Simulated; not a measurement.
# BClF2 (chlorodifluoroborane): a chain of runs

We compute a series of 8 runs (revPBE0-D4/cc-pVDZ, U-revPBE0-D4/cc-pVDZ) of BClF2 (chlorodifluoroborane). 

Program for the calculation: unnamed code.

### 1 Starting point

The species is BClF2 (4 atoms), typed as a singlet with charge 0. As SMILES, `FB(F)Cl`. The shape is that of a PBE0-D4/def2-TZVP optimisation.

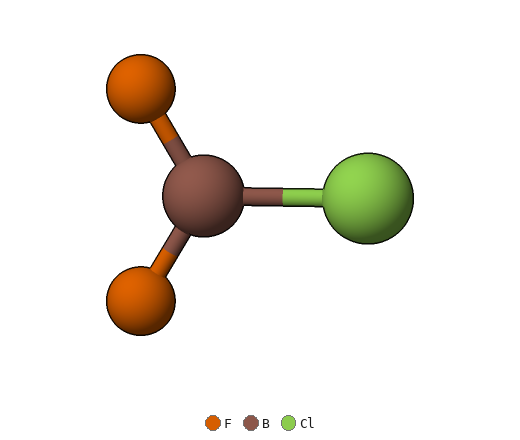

The structure, seen from a chosen angle (fluorine orange, boron brown, chlorine green).

### 2 A single-point energy at revPBE0-D4/cc-pVDZ (run 1)

input.yaml

```yaml
crystal:
  periodic: [false, false, false]
  atoms:
    - {symbol: F, position_ang: [-0.173700, -1.254300, -0.546300]}
    - {symbol: B, position_ang: [-0.067100, -0.041300, -0.062000]}
    - {symbol: F, position_ang: [-1.011600, 0.830100, -0.317700]}
    - {symbol: Cl, position_ang: [1.307900, 0.405300, 0.905700]}
basis:
  gaussian:
    orbitals: cc-pVDZ
hamiltonian:
  xc: {name: revPBE0}
  dispersion: d4
output: {orbitals: {seedname: orbitals}}
```

Run with:

```bash
dft run input.yaml --threads 1 --pin off --max-ram 2610MiB --events-out events.jsonl --progress --plain --runs-dir runs
```

Standard output:

```text
Warning: RAYON_NUM_THREADS=1 ignored (pool sized by the plan → 1); use --threads N
Functional definition: revPBE0
  name "revPBE0"
  parameter a = 0.25
  parameter kappa = 1.245
  parameter beta = 0.06672455060314922
  exchange = (1 - a)*pbe_x(kappa = kappa, mu = beta*pi^2/3) + a*exact_x
  correlation = pbe_c(beta = beta)
581 factors; integrals over basis functions are off by at most 6.1e-4 eV
mean field evaluation 1: about -18630.7179 eV, gradient 3.2e1 eV
mean field evaluation 2: about -18629.5156 eV, gradient 4.3e1 eV
mean field evaluation 4: about -18632.1974 eV, gradient 3.6e-1 eV
mean field evaluation 8: about -18632.3217 eV, gradient 8.0e-2 eV
mean field -18632.32173500 eV, -684.7251943199 hartree, gradient 5.8e-5 eV, S^2 0.000000; 0 other end points of the search recorded, 0 dependent functions left out
reference -18632.32175764 eV, -684.7251951518 hartree; 20, 20 occupied and 40, 40 virtual orbitals, 581 factors
Total energy: -18632.48345287 eV, -684.7311373422 hartree
```

It took 0.67 s on 1 thread of Intel Xeon 6975P-C (Granite Rapids), shared host; peak memory 0.12 GiB.

### 3 The energy at U-revPBE0-D4/cc-pVDZ (fill excite 0 0, maximum overlap yes) (run 2)

in.yaml

```yaml
crystal:
  periodic: [false, false, false]
  atoms:
    - {symbol: F, position_ang: [-0.173700, -1.254300, -0.546300]}
    - {symbol: B, position_ang: [-0.067100, -0.041300, -0.062000]}
    - {symbol: F, position_ang: [-1.011600, 0.830100, -0.317700]}
    - {symbol: Cl, position_ang: [1.307900, 0.405300, 0.905700]}
basis:
  gaussian:
    orbitals: cc-pVDZ
    initial_orbitals: start.molden
    maximum_overlap: true
magnetization:
  spin_polarized: true
  initial_magnetization: 0
hamiltonian:
  xc: {name: revPBE0}
  dispersion: d4
output: {orbitals: {seedname: orbitals}}
```

Run with:

```bash
dft run in.yaml --threads 1 --pin off --max-ram 2610MiB --events-out events.jsonl --progress --plain --runs-dir runs
```

Standard output (excerpt; [...] marks lines left out):

```text
Warning: RAYON_NUM_THREADS=1 ignored (pool sized by the plan → 1); use --threads N
[... 2 set-up lines as earlier in the session ...]
[...]
581 factors; integrals over basis functions are off by at most 6.1e-4 eV
[...]
mean field -18624.12425371 eV, -684.4239424392 hartree, gradient 1.8e-6 eV, S^2 1.008126; 0 other end points of the search recorded, 0 dependent functions left out
reference -18624.12428068 eV, -684.4239434303 hartree; 20, 20 occupied and 40, 40 virtual orbitals, 581 factors
Total energy: -18624.28597592 eV, -684.4298856207 hartree
Checks for a lower state left out: stability, starts, cluster_reference, orbital_swaps, neighbouring_geometries, increment
```

It took 5.7 s on 1 thread of Intel Xeon 6975P-C (Granite Rapids), shared host; peak memory 0.14 GiB.

Runs 3 to 5 aren't shown in full; the table further down has their settings and results.

### 4 The doublet cation: a single-point energy at U-revPBE0-D4/cc-pVDZ (fill hole 1, maximum overlap yes) (run 6)

molecule.yaml

```yaml
basis:
  gaussian: {orbitals: cc-pVDZ, initial_orbitals: start.molden, maximum_overlap: true}
crystal:
  periodic: [false, false, false]
  atoms:
    - {symbol: F, position_ang: [-0.173700, -1.254300, -0.546300]}
    - {symbol: B, position_ang: [-0.067100, -0.041300, -0.062000]}
    - {symbol: F, position_ang: [-1.011600, 0.830100, -0.317700]}
    - {symbol: Cl, position_ang: [1.307900, 0.405300, 0.905700]}
total_charge: 1
magnetization: {spin_polarized: true, initial_magnetization: 1}
hamiltonian: {xc: {name: revPBE0}, dispersion: d4}
```

Run with:

```bash
dft run molecule.yaml --threads 1 --pin off --max-ram 2610MiB --events-out events.jsonl --progress --plain --runs-dir runs
```

Standard output (excerpt; [...] marks lines left out):

```text
Warning: RAYON_NUM_THREADS=1 ignored (pool sized by the plan → 1); use --threads N
[... 2 set-up lines as earlier in the session ...]
[...]
581 factors; integrals over basis functions are off by at most 6.1e-4 eV
[...]
mean field -17935.88653068 eV, -659.1316726219 hartree, gradient 2.5e-6 eV, S^2 0.753130; 0 other end points of the search recorded, 0 dependent functions left out
reference -17935.88655246 eV, -659.1316734223 hartree; 20, 19 occupied and 40, 41 virtual orbitals, 581 factors
Total energy: -17936.02359367 eV, -659.1367095941 hartree
Checks for a lower state left out: stability, starts, cluster_reference, orbital_swaps, neighbouring_geometries, increment
```

Run time: 6.9 s. Hardware: 1 thread of Intel Xeon 6975P-C (Granite Rapids), shared host; peak memory 0.14 GiB.

Run 7 isn't shown in full; the table further down has it.

### 5 The doublet cation: a single-point energy at U-revPBE0-D4/cc-pVDZ (run 8)

molecule.yaml

```yaml
crystal:
  periodic: [false, false, false]
  atoms:
    - {symbol: F, position_ang: [-0.173700, -1.254300, -0.546300]}
    - {symbol: B, position_ang: [-0.067100, -0.041300, -0.062000]}
    - {symbol: F, position_ang: [-1.011600, 0.830100, -0.317700]}
    - {symbol: Cl, position_ang: [1.307900, 0.405300, 0.905700]}
basis:
  gaussian:
    orbitals: cc-pVDZ
total_charge: 1
magnetization:
  spin_polarized: true
  initial_magnetization: 1
hamiltonian:
  xc: {name: revPBE0}
  dispersion: d4
```

Run with:

```bash
dft run molecule.yaml --threads 1 --pin off --max-ram 2610MiB --events-out events.jsonl --progress --plain --runs-dir runs
```

Standard output (excerpt; [...] marks lines left out):

```text
Warning: RAYON_NUM_THREADS=1 ignored (pool sized by the plan → 1); use --threads N
[... 7 set-up lines as earlier in the session ...]
581 factors; integrals over basis functions are off by at most 6.1e-4 eV
mean field evaluation 1: about -18611.2113 eV, gradient 5.0e1 eV
mean field evaluation 2: about -18579.3531 eV, gradient 1.0e2 eV
mean field evaluation 4: about -18619.4626 eV, gradient 1.9e0 eV
mean field evaluation 8: about -18619.6116 eV, gradient 1.2e-1 eV
mean field evaluation 16: about -18619.6117 eV, gradient 4.1e-4 eV
mean field -18619.61165769 eV, -684.2581075941 hartree, gradient 1.4e-5 eV, S^2 0.753412; 2 other end points of the search recorded, 0 dependent functions left out
reference -18619.61167977 eV, -684.2581084055 hartree; 20, 19 occupied and 40, 41 virtual orbitals, 581 factors
Total energy: -18619.74872099 eV, -684.2631445772 hartree
```

Wall time 1.8 s (1 thread of Intel Xeon 6975P-C (Granite Rapids), shared host); peak memory 0.15 GiB.

### 6 All runs side by side

```csv
run,level,maximum overlap,fill,partner,energy (Eh),dispersion energy (kJ/mol),wall time
1,revPBE0-D4/cc-pVDZ,–,–,base,-684.731137,-15.60,0.67 s
2,"U-revPBE0-D4/cc-pVDZ (fill excite 0 0, maximum overlap yes)",yes,excite 0 0,excited,-684.429886,-15.60,5.7 s
3,U-revPBE0-D4/cc-pVDZ,–,–,triplet,-684.430697,-15.60,2.8 s
4,"U-revPBE0-D4/cc-pVDZ (fill excite 0 2, maximum overlap yes)",yes,excite 0 2,excited,-684.248744,-15.60,4.8 s
5,"U-revPBE0-D4/cc-pVDZ (fill hole 3, maximum overlap yes)",yes,hole 3,core hole,-674.805654,-13.22,5.1 s
6,"U-revPBE0-D4/cc-pVDZ (fill hole 1, maximum overlap yes)",yes,hole 1,core hole,-659.136710,-13.22,6.9 s
7,"U-revPBE0-D4/cc-pVDZ (fill hole 17, maximum overlap yes)",yes,hole 17,valence hole,-684.192480,-13.22,2.4 s
8,U-revPBE0-D4/cc-pVDZ,–,–,cation,-684.263145,-13.22,1.8 s
```

### 7 What came out

| quantity | value |
| --- | --- |
| doublet cation, run 8: total energy | -684.26314 Eh |
| doublet cation, run 8: dispersion energy | -13.22 kJ/mol |
| doublet cation, run 8: ⟨S²⟩ | 0.753 |
| vertical ionisation energy (to the doublet cation) | 12.735 eV |
| vertical energy of the triplet above the singlet | 8.175 eV |

What this shows: The vertical ionisation energy comes to 12.73 eV (294 kcal/mol). The negative HOMO energy of the first species, 9.73 eV, lies 3.00 eV below that difference. At this shape the triplet lies 8.18 eV (189 kcal/mol) above the singlet. Spin contamination: run 2 ⟨S²⟩ = 1.01, run 4 ⟨S²⟩ = 1.00. All runs together took 30 s, the longest 6.9 s.
